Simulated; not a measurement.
## Molecular dynamics of CH₉FOSi₂ (part 1 of 5)

The run: molecular dynamics of CH₉FOSi₂. Method and program: RKS B3LYP/def2-SVP.

It belongs to a series of runs on one base structure; here: dynamics from the highest image of the converged band. Figures and captions count atoms from 1; the log counts them from 0 in places.

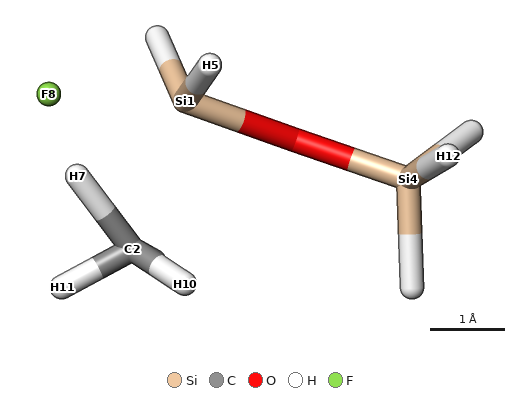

The structure as given in the input (stick view, seen on its broad side; atoms are numbered from 1 in the order of the input). Bond lengths as drawn: C–H 1.10 to 1.31 Å, H–Si 1.48 to 1.49 Å and O–Si 1.65 to 1.68 Å.

### The input
```yaml
crystal:
  periodic: [false, false, false]
  atoms:
    - { symbol: Si, position_ang: [0.248062, 1.018941, 0.593397] }
    - { symbol: C, position_ang: [0.732412, -1.008396, 1.153595] }
    - { symbol: O, position_ang: [-0.824985, 0.409064, -0.553046] }
    - { symbol: Si, position_ang: [-1.302154, -0.093112, -2.050781] }
    - { symbol: H, position_ang: [1.228873, 1.709769, -0.275347] }
    - { symbol: H, position_ang: [-0.701872, 1.702735, 1.493268] }
    - { symbol: H, position_ang: [1.275478, 0.038876, 1.729343] }
    - { symbol: F, position_ang: [1.564608, 1.193762, 2.021362] }
    - { symbol: H, position_ang: [-0.30002, -1.330632, 1.339079] }
    - { symbol: H, position_ang: [1.084599, -1.369297, 0.178669] }
    - { symbol: H, position_ang: [1.361239, -1.503324, 1.92157] }
    - { symbol: H, position_ang: [-0.389553, 0.431015, -3.112278] }
    - { symbol: H, position_ang: [-2.686719, 0.386376, -2.322312] }
    - { symbol: H, position_ang: [-1.290069, -1.585675, -2.116422] }
basis:
  gaussian: { orbitals: def2-SVP }
hamiltonian:
  xc: b3lyp
md:
  timestep: 0.5
  n_steps: 200
  ensemble: nve
  temperature: 100.0
  initial_velocities: maxwell_boltzmann
  seed: 7630
```

Hardware: 4 threads of Arm Neoverse N1, 16 GiB of memory available, shared host.

Launched with:
```bash
dft run input.yaml --threads 4 --pin off --max-ram 5120MiB --backend cpu --events-out ev --progress --plain --runs-dir out
```

### Log
```
Engine: dft, aarch64-unknown-linux-gnu
Functional definition: B3LYP
  parameter a0 = 0.2
  parameter ax = 0.72
  parameter ac = 0.81
  exchange = (1 - a0 - ax)*slater_x + ax*b88_x + a0*exact_x
  correlation = (1 - ac)*vwn_rpa_c + ac*lyp_c
1285 factors; integrals over basis functions are off by at most 3.4e-4 eV
mean field evaluation 1: about -21686.8439 eV, gradient 6.7e1 eV
mean field evaluation 2: about -21673.5715 eV, gradient 1.1e2 eV
mean field evaluation 4: about -21695.2268 eV, gradient 4.3e0 eV
mean field evaluation 8: about -21695.2676 eV, gradient 5.9e-2 eV
mean field -21695.26759616 eV, -797.2863785782 hartree, gradient 2.4e-5 eV, S^2 0.000000; 0 other end points of the search recorded, 0 dependent functions left out
the calculation of the forces begins
reference -21695.26789045 eV, -797.2863893931 hartree; 30, 30 occupied and 93, 93 virtual orbitals, 1285 factors
md step     0: t =     0.00 fs  T =   100.0 K  F+E_penalty+E_count = -21695.26759616 eV  E_kin = 0.155112 eV  conserved = -21695.11248416 eV  (25 SCF iters)
these checks for a lower state are left out or cut short: starts, cluster_reference, orbital_swaps, neighbouring_geometries, increment
1285 factors; integrals over basis functions are off by at most 3.5e-4 eV
mean field evaluation 16: about -21695.2600 eV, gradient 7.6e-1 eV
mean field -21695.26305780 eV, -797.2862117967 hartree, gradient 7.3e-5 eV, S^2 0.000000; 0 other end points of the search recorded, 0 dependent functions left out
the calculation of the forces begins
reference -21695.26335195 eV, -797.2862226066 hartree; 30, 30 occupied and 93, 93 virtual orbitals, 1285 factors
md step     1: t =     0.50 fs  T =    97.1 K  F+E_penalty+E_count = -21695.26305780 eV  E_kin = 0.150669 eV  conserved = -21695.11238864 eV  (26 SCF iters)
[... from here on the SCF iterations and repeated set-up lines of each step are left out, up to the last step ...]
md step     2: t =     1.00 fs  T =    89.4 K  F+E_penalty+E_count = -21695.25084812 eV  E_kin = 0.138662 eV  conserved = -21695.11218604 eV  (26 SCF iters)
md step     3: t =     1.50 fs  T =    78.7 K  F+E_penalty+E_count = -21695.23407596 eV  E_kin = 0.122136 eV  conserved = -21695.11194002 eV  (26 SCF iters)
md step     4: t =     2.00 fs  T =    67.6 K  F+E_penalty+E_count = -21695.21657883 eV  E_kin = 0.104865 eV  conserved = -21695.11171398 eV  (26 SCF iters)
md step     5: t =     2.50 fs  T =    58.3 K  F+E_penalty+E_count = -21695.20192125 eV  E_kin = 0.090365 eV  conserved = -21695.11155624 eV  (24 SCF iters)
md step     6: t =     3.00 fs  T =    52.3 K  F+E_penalty+E_count = -21695.19259712 eV  E_kin = 0.081099 eV  conserved = -21695.11149805 eV  (24 SCF iters)
md step     7: t =     3.50 fs  T =    50.3 K  F+E_penalty+E_count = -21695.18952855 eV  E_kin = 0.077980 eV  conserved = -21695.11154872 eV  (24 SCF iters)
md step     8: t =     4.00 fs  T =    51.7 K  F+E_penalty+E_count = -21695.19191838 eV  E_kin = 0.080224 eV  conserved = -21695.11169479 eV  (24 SCF iters)
md step     9: t =     4.50 fs  T =    55.2 K  F+E_penalty+E_count = -21695.19747503 eV  E_kin = 0.085575 eV  conserved = -21695.11190005 eV  (23 SCF iters)
md step    10: t =     5.00 fs  T =    58.6 K  F+E_penalty+E_count = -21695.20300601 eV  E_kin = 0.090898 eV  conserved = -21695.11210815 eV  (26 SCF iters)
md step    11: t =     5.50 fs  T =    60.0 K  F+E_penalty+E_count = -21695.20532239 eV  E_kin = 0.093070 eV  conserved = -21695.11225225 eV  (26 SCF iters)
md step    12: t =     6.00 fs  T =    58.0 K  F+E_penalty+E_count = -21695.20228789 eV  E_kin = 0.090015 eV  conserved = -21695.11227293 eV  (26 SCF iters)
md step    13: t =     6.50 fs  T =    52.6 K  F+E_penalty+E_count = -21695.19371244 eV  E_kin = 0.081565 eV  conserved = -21695.11214740 eV  (26 SCF iters)
md step    14: t =     7.00 fs  T =    45.0 K  F+E_penalty+E_count = -21695.18167484 eV  E_kin = 0.069766 eV  conserved = -21695.11190889 eV  (26 SCF iters)
md step    15: t =     7.50 fs  T =    37.6 K  F+E_penalty+E_count = -21695.16995883 eV  E_kin = 0.058310 eV  conserved = -21695.11164914 eV  (24 SCF iters)
md step    16: t =     8.00 fs  T =    33.0 K  F+E_penalty+E_count = -21695.16262205 eV  E_kin = 0.051140 eV  conserved = -21695.11148207 eV  (24 SCF iters)
md step    17: t =     8.50 fs  T =    32.7 K  F+E_penalty+E_count = -21695.16225847 eV  E_kin = 0.050774 eV  conserved = -21695.11148417 eV  (24 SCF iters)
md step    18: t =     9.00 fs  T =    36.9 K  F+E_penalty+E_count = -21695.16883970 eV  E_kin = 0.057189 eV  conserved = -21695.11165100 eV  (24 SCF iters)
md step    19: t =     9.50 fs  T =    43.8 K  F+E_penalty+E_count = -21695.17978237 eV  E_kin = 0.067881 eV  conserved = -21695.11190089 eV  (24 SCF iters)
md step    20: t =    10.00 fs  T =    51.0 K  F+E_penalty+E_count = -21695.19117878 eV  E_kin = 0.079054 eV  conserved = -21695.11212461 eV  (26 SCF iters)
md step    21: t =    10.50 fs  T =    56.2 K  F+E_penalty+E_count = -21695.19946884 eV  E_kin = 0.087228 eV  conserved = -21695.11224066 eV  (26 SCF iters)
md step    22: t =    11.00 fs  T =    58.3 K  F+E_penalty+E_count = -21695.20272041 eV  E_kin = 0.090497 eV  conserved = -21695.11222355 eV  (26 SCF iters)
md step    23: t =    11.50 fs  T =    57.4 K  F+E_penalty+E_count = -21695.20107112 eV  E_kin = 0.088973 eV  conserved = -21695.11209818 eV  (26 SCF iters)
md step    24: t =    12.00 fs  T =    54.5 K  F+E_penalty+E_count = -21695.19638165 eV  E_kin = 0.084464 eV  conserved = -21695.11191750 eV  (26 SCF iters)
md step    25: t =    12.50 fs  T =    51.4 K  F+E_penalty+E_count = -21695.19143073 eV  E_kin = 0.079692 eV  conserved = -21695.11173883 eV  (23 SCF iters)
md step    26: t =    13.00 fs  T =    49.9 K  F+E_penalty+E_count = -21695.18901126 eV  E_kin = 0.077402 eV  conserved = -21695.11160910 eV  (24 SCF iters)
md step    27: t =    13.50 fs  T =    51.3 K  F+E_penalty+E_count = -21695.19117202 eV  E_kin = 0.079614 eV  conserved = -21695.11155817 eV  (23 SCF iters)
md step    28: t =    14.00 fs  T =    56.2 K  F+E_penalty+E_count = -21695.19872616 eV  E_kin = 0.087129 eV  conserved = -21695.11159715 eV  (24 SCF iters)
md step    29: t =    14.50 fs  T =    64.0 K  F+E_penalty+E_count = -21695.21106606 eV  E_kin = 0.099348 eV  conserved = -21695.11171814 eV  (24 SCF iters)
md step    30: t =    15.00 fs  T =    73.8 K  F+E_penalty+E_count = -21695.22629209 eV  E_kin = 0.114398 eV  conserved = -21695.11189450 eV  (24 SCF iters)
md step    31: t =    15.50 fs  T =    83.5 K  F+E_penalty+E_count = -21695.24165048 eV  E_kin = 0.129568 eV  conserved = -21695.11208212 eV  (29 SCF iters)
md step    32: t =    16.00 fs  T =    91.6 K  F+E_penalty+E_count = -21695.25425042 eV  E_kin = 0.142026 eV  conserved = -21695.11222428 eV  (29 SCF iters)
md step    33: t =    16.50 fs  T =    96.5 K  F+E_penalty+E_count = -21695.26196442 eV  E_kin = 0.149700 eV  conserved = -21695.11226461 eV  (29 SCF iters)
md step    34: t =    17.00 fs  T =    98.1 K  F+E_penalty+E_count = -21695.26429485 eV  E_kin = 0.152125 eV  conserved = -21695.11216989 eV  (30 SCF iters)
md step    35: t =    17.50 fs  T =    97.3 K  F+E_penalty+E_count = -21695.26285819 eV  E_kin = 0.150906 eV  conserved = -21695.11195264 eV  (30 SCF iters)
md step    36: t =    18.00 fs  T =    96.3 K  F+E_penalty+E_count = -21695.26113158 eV  E_kin = 0.149447 eV  conserved = -21695.11168504 eV  (29 SCF iters)
md step    37: t =    18.50 fs  T =    97.9 K  F+E_penalty+E_count = -21695.26331644 eV  E_kin = 0.151840 eV  conserved = -21695.11147612 eV  (30 SCF iters)
md step    38: t =    19.00 fs  T =   104.0 K  F+E_penalty+E_count = -21695.27266569 eV  E_kin = 0.161245 eV  conserved = -21695.11142024 eV  (30 SCF iters)
md step    39: t =    19.50 fs  T =   115.1 K  F+E_penalty+E_count = -21695.29005365 eV  E_kin = 0.178510 eV  conserved = -21695.11154411 eV  (30 SCF iters)
md step    40: t =    20.00 fs  T =   130.1 K  F+E_penalty+E_count = -21695.31357217 eV  E_kin = 0.201781 eV  conserved = -21695.11179135 eV  (26 SCF iters)
md step    41: t =    20.50 fs  T =   146.6 K  F+E_penalty+E_count = -21695.33937985 eV  E_kin = 0.227323 eV  conserved = -21695.11205662 eV  (30 SCF iters)
md step    42: t =    21.00 fs  T =   161.9 K  F+E_penalty+E_count = -21695.36330763 eV  E_kin = 0.251066 eV  conserved = -21695.11224134 eV  (30 SCF iters)
md step    43: t =    21.50 fs  T =   174.1 K  F+E_penalty+E_count = -21695.38239046 eV  E_kin = 0.270098 eV  conserved = -21695.11229270 eV  (30 SCF iters)
md step    44: t =    22.00 fs  T =   182.8 K  F+E_penalty+E_count = -21695.39571266 eV  E_kin = 0.283499 eV  conserved = -21695.11221401 eV  (30 SCF iters)
md step    45: t =    22.50 fs  T =   188.5 K  F+E_penalty+E_count = -21695.40441240 eV  E_kin = 0.292367 eV  conserved = -21695.11204577 eV  (30 SCF iters)
md step    46: t =    23.00 fs  T =   192.9 K  F+E_penalty+E_count = -21695.41107484 eV  E_kin = 0.299230 eV  conserved = -21695.11184436 eV  (30 SCF iters)
md step    47: t =    23.50 fs  T =   198.0 K  F+E_penalty+E_count = -21695.41885104 eV  E_kin = 0.307187 eV  conserved = -21695.11166394 eV  (30 SCF iters)
md step    48: t =    24.00 fs  T =   205.7 K  F+E_penalty+E_count = -21695.43059249 eV  E_kin = 0.319047 eV  conserved = -21695.11154595 eV  (30 SCF iters)
md step    49: t =    24.50 fs  T =   217.0 K  F+E_penalty+E_count = -21695.44817968 eV  E_kin = 0.336666 eV  conserved = -21695.11151406 eV  (30 SCF iters)
md step    50: t =    25.00 fs  T =   232.5 K  F+E_penalty+E_count = -21695.47213234 eV  E_kin = 0.360559 eV  conserved = -21695.11157305 eV  (29 SCF iters)
md step    51: t =    25.50 fs  T =   251.3 K  F+E_penalty+E_count = -21695.50153333 eV  E_kin = 0.389825 eV  conserved = -21695.11170786 eV  (30 SCF iters)
md step    52: t =    26.00 fs  T =   272.3 K  F+E_penalty+E_count = -21695.53427684 eV  E_kin = 0.422392 eV  conserved = -21695.11188442 eV  (30 SCF iters)
md step    53: t =    26.50 fs  T =   293.7 K  F+E_penalty+E_count = -21695.56762380 eV  E_kin = 0.455571 eV  conserved = -21695.11205317 eV  (30 SCF iters)
md step    54: t =    27.00 fs  T =   313.9 K  F+E_penalty+E_count = -21695.59899454 eV  E_kin = 0.486836 eV  conserved = -21695.11215900 eV  (30 SCF iters)
md step    55: t =    27.50 fs  T =   331.8 K  F+E_penalty+E_count = -21695.62682810 eV  E_kin = 0.514669 eV  conserved = -21695.11215955 eV  (30 SCF iters)
md step    56: t =    28.00 fs  T =   347.6 K  F+E_penalty+E_count = -21695.65121867 eV  E_kin = 0.539171 eV  conserved = -21695.11204763 eV  (30 SCF iters)
md step    57: t =    28.50 fs  T =   362.4 K  F+E_penalty+E_count = -21695.67399264 eV  E_kin = 0.562127 eV  conserved = -21695.11186525 eV  (30 SCF iters)
md step    58: t =    29.00 fs  T =   378.0 K  F+E_penalty+E_count = -21695.69803379 eV  E_kin = 0.586340 eV  conserved = -21695.11169428 eV  (26 SCF iters)
md step    59: t =    29.50 fs  T =   396.1 K  F+E_penalty+E_count = -21695.72602607 eV  E_kin = 0.614408 eV  conserved = -21695.11161773 eV  (30 SCF iters)
md step    60: t =    30.00 fs  T =   417.5 K  F+E_penalty+E_count = -21695.75919056 eV  E_kin = 0.647515 eV  conserved = -21695.11167519 eV  (30 SCF iters)
md step    61: t =    30.50 fs  T =   441.5 K  F+E_penalty+E_count = -21695.79669258 eV  E_kin = 0.684853 eV  conserved = -21695.11183943 eV  (30 SCF iters)
md step    62: t =    31.00 fs  T =   466.8 K  F+E_penalty+E_count = -21695.83604970 eV  E_kin = 0.724015 eV  conserved = -21695.11203469 eV  (30 SCF iters)
md step    63: t =    31.50 fs  T =   491.3 K  F+E_penalty+E_count = -21695.87428084 eV  E_kin = 0.762102 eV  conserved = -21695.11217897 eV  (30 SCF iters)
md step    64: t =    32.00 fs  T =   513.8 K  F+E_penalty+E_count = -21695.90916486 eV  E_kin = 0.796942 eV  conserved = -21695.11222263 eV  (30 SCF iters)
md step    65: t =    32.50 fs  T =   533.7 K  F+E_penalty+E_count = -21695.94002520 eV  E_kin = 0.827862 eV  conserved = -21695.11216339 eV  (30 SCF iters)
md step    66: t =    33.00 fs  T =   551.7 K  F+E_penalty+E_count = -21695.96779328 eV  E_kin = 0.855756 eV  conserved = -21695.11203695 eV  (30 SCF iters)
md step    67: t =    33.50 fs  T =   569.0 K  F+E_penalty+E_count = -21695.99446157 eV  E_kin = 0.882563 eV  conserved = -21695.11189856 eV  (27 SCF iters)
md step    68: t =    34.00 fs  T =   587.0 K  F+E_penalty+E_count = -21696.02223396 eV  E_kin = 0.910435 eV  conserved = -21695.11179855 eV  (27 SCF iters)
md step    69: t =    34.50 fs  T =   606.6 K  F+E_penalty+E_count = -21696.05273430 eV  E_kin = 0.940967 eV  conserved = -21695.11176692 eV  (27 SCF iters)
md step    70: t =    35.00 fs  T =   628.4 K  F+E_penalty+E_count = -21696.08652418 eV  E_kin = 0.974716 eV  conserved = -21695.11180778 eV  (27 SCF iters)
md step    71: t =    35.50 fs  T =   651.9 K  F+E_penalty+E_count = -21696.12301503 eV  E_kin = 1.011109 eV  conserved = -21695.11190588 eV  (27 SCF iters)
md step    72: t =    36.00 fs  T =   676.1 K  F+E_penalty+E_count = -21696.16069827 eV  E_kin = 1.048663 eV  conserved = -21695.11203484 eV  (27 SCF iters)
md step    73: t =    36.50 fs  T =   699.8 K  F+E_penalty+E_count = -21696.19756173 eV  E_kin = 1.085397 eV  conserved = -21695.11216448 eV  (27 SCF iters)
md step    74: t =    37.00 fs  T =   721.6 K  F+E_penalty+E_count = -21696.23158261 eV  E_kin = 1.119318 eV  conserved = -21695.11226419 eV  (27 SCF iters)
md step    75: t =    37.50 fs  T =   740.7 K  F+E_penalty+E_count = -21696.26123540 eV  E_kin = 1.148932 eV  conserved = -21695.11230372 eV  (27 SCF iters)
md step    76: t =    38.00 fs  T =   756.7 K  F+E_penalty+E_count = -21696.28596025 eV  E_kin = 1.173697 eV  conserved = -21695.11226321 eV  (27 SCF iters)
md step    77: t =    38.50 fs  T =   770.0 K  F+E_penalty+E_count = -21696.30645913 eV  E_kin = 1.194315 eV  conserved = -21695.11214426 eV  (27 SCF iters)
md step    78: t =    39.00 fs  T =   781.8 K  F+E_penalty+E_count = -21696.32464292 eV  E_kin = 1.212663 eV  conserved = -21695.11198022 eV  (27 SCF iters)
md step    79: t =    39.50 fs  T =   793.8 K  F+E_penalty+E_count = -21696.34309923 eV  E_kin = 1.231271 eV  conserved = -21695.11182869 eV  (26 SCF iters)
md step    80: t =    40.00 fs  T =   807.4 K  F+E_penalty+E_count = -21696.36418628 eV  E_kin = 1.252435 eV  conserved = -21695.11175121 eV  (27 SCF iters)
md step    81: t =    40.50 fs  T =   823.5 K  F+E_penalty+E_count = -21696.38911299 eV  E_kin = 1.277336 eV  conserved = -21695.11177685 eV  (27 SCF iters)
md step    82: t =    41.00 fs  T =   841.7 K  F+E_penalty+E_count = -21696.41750040 eV  E_kin = 1.305614 eV  conserved = -21695.11188603 eV  (27 SCF iters)
md step    83: t =    41.50 fs  T =   861.1 K  F+E_penalty+E_count = -21696.44767816 eV  E_kin = 1.335657 eV  conserved = -21695.11202105 eV  (27 SCF iters)
md step    84: t =    42.00 fs  T =   880.3 K  F+E_penalty+E_count = -21696.47755882 eV  E_kin = 1.365439 eV  conserved = -21695.11211959 eV  (27 SCF iters)
md step    85: t =    42.50 fs  T =   898.4 K  F+E_penalty+E_count = -21696.50560634 eV  E_kin = 1.393463 eV  conserved = -21695.11214287 eV  (27 SCF iters)
md step    86: t =    43.00 fs  T =   915.0 K  F+E_penalty+E_count = -21696.53143499 eV  E_kin = 1.419344 eV  conserved = -21695.11209138 eV  (27 SCF iters)
md step    87: t =    43.50 fs  T =   930.8 K  F+E_penalty+E_count = -21696.55582098 eV  E_kin = 1.443825 eV  conserved = -21695.11199599 eV  (27 SCF iters)
md step    88: t =    44.00 fs  T =   946.6 K  F+E_penalty+E_count = -21696.58024312 eV  E_kin = 1.468345 eV  conserved = -21695.11189782 eV  (27 SCF iters)
md step    89: t =    44.50 fs  T =   963.5 K  F+E_penalty+E_count = -21696.60625780 eV  E_kin = 1.494431 eV  conserved = -21695.11182682 eV  (27 SCF iters)
md step    90: t =    45.00 fs  T =   982.0 K  F+E_penalty+E_count = -21696.63502393 eV  E_kin = 1.523231 eV  conserved = -21695.11179285 eV  (27 SCF iters)
md step    91: t =    45.50 fs  T =  1002.7 K  F+E_penalty+E_count = -21696.66712858 eV  E_kin = 1.555339 eV  conserved = -21695.11178943 eV  (27 SCF iters)
md step    92: t =    46.00 fs  T =  1025.6 K  F+E_penalty+E_count = -21696.70266528 eV  E_kin = 1.590860 eV  conserved = -21695.11180496 eV  (27 SCF iters)
md step    93: t =    46.50 fs  T =  1050.6 K  F+E_penalty+E_count = -21696.74140371 eV  E_kin = 1.629572 eV  conserved = -21695.11183187 eV  (27 SCF iters)
md step    94: t =    47.00 fs  T =  1077.3 K  F+E_penalty+E_count = -21696.78291925 eV  E_kin = 1.671053 eV  conserved = -21695.11186632 eV  (26 SCF iters)
md step    95: t =    47.50 fs  T =  1105.5 K  F+E_penalty+E_count = -21696.82666812 eV  E_kin = 1.714764 eV  conserved = -21695.11190373 eV  (26 SCF iters)
md step    96: t =    48.00 fs  T =  1134.8 K  F+E_penalty+E_count = -21696.87207179 eV  E_kin = 1.760136 eV  conserved = -21695.11193577 eV  (26 SCF iters)
md step    97: t =    48.50 fs  T =  1164.8 K  F+E_penalty+E_count = -21696.91865801 eV  E_kin = 1.806708 eV  conserved = -21695.11194975 eV  (27 SCF iters)
md step    98: t =    49.00 fs  T =  1195.5 K  F+E_penalty+E_count = -21696.96623180 eV  E_kin = 1.854291 eV  conserved = -21695.11194048 eV  (27 SCF iters)
md step    99: t =    49.50 fs  T =  1226.9 K  F+E_penalty+E_count = -21697.01494009 eV  E_kin = 1.903023 eV  conserved = -21695.11191724 eV  (27 SCF iters)
md step   100: t =    50.00 fs  T =  1259.2 K  F+E_penalty+E_count = -21697.06511512 eV  E_kin = 1.953211 eV  conserved = -21695.11190439 eV  (26 SCF iters)
md step   101: t =    50.50 fs  T =  1292.6 K  F+E_penalty+E_count = -21697.11690055 eV  E_kin = 2.004972 eV  conserved = -21695.11192836 eV  (27 SCF iters)
md step   102: t =    51.00 fs  T =  1326.7 K  F+E_penalty+E_count = -21697.16985658 eV  E_kin = 2.057856 eV  conserved = -21695.11200028 eV  (27 SCF iters)
md step   103: t =    51.50 fs  T =  1360.8 K  F+E_penalty+E_count = -21697.22281893 eV  E_kin = 2.110717 eV  conserved = -21695.11210176 eV  (27 SCF iters)
md step   104: t =    52.00 fs  T =  1393.8 K  F+E_penalty+E_count = -21697.27418277 eV  E_kin = 2.161989 eV  conserved = -21695.11219361 eV  (26 SCF iters)
md step   105: t =    52.50 fs  T =  1424.9 K  F+E_penalty+E_count = -21697.32249736 eV  E_kin = 2.210260 eV  conserved = -21695.11223716 eV  (25 SCF iters)
md step   106: t =    53.00 fs  T =  1453.7 K  F+E_penalty+E_count = -21697.36705008 eV  E_kin = 2.254833 eV  conserved = -21695.11221697 eV  (26 SCF iters)
md step   107: t =    53.50 fs  T =  1480.2 K  F+E_penalty+E_count = -21697.40811023 eV  E_kin = 2.295961 eV  conserved = -21695.11214900 eV  (26 SCF iters)
md step   108: t =    54.00 fs  T =  1505.1 K  F+E_penalty+E_count = -21697.44670078 eV  E_kin = 2.334631 eV  conserved = -21695.11206963 eV  (26 SCF iters)
md step   109: t =    54.50 fs  T =  1529.2 K  F+E_penalty+E_count = -21697.48403337 eV  E_kin = 2.372014 eV  conserved = -21695.11201896 eV  (26 SCF iters)
md step   110: t =    55.00 fs  T =  1553.0 K  F+E_penalty+E_count = -21697.52090253 eV  E_kin = 2.408885 eV  conserved = -21695.11201800 eV  (27 SCF iters)
```

Time and hardware: the B3LYP/def2-SVP dynamics run behind this (14 atoms in its input) took 10 min of wall time on 4 threads of Arm Neoverse N1. The machine was shared with other jobs. The program was a development build.
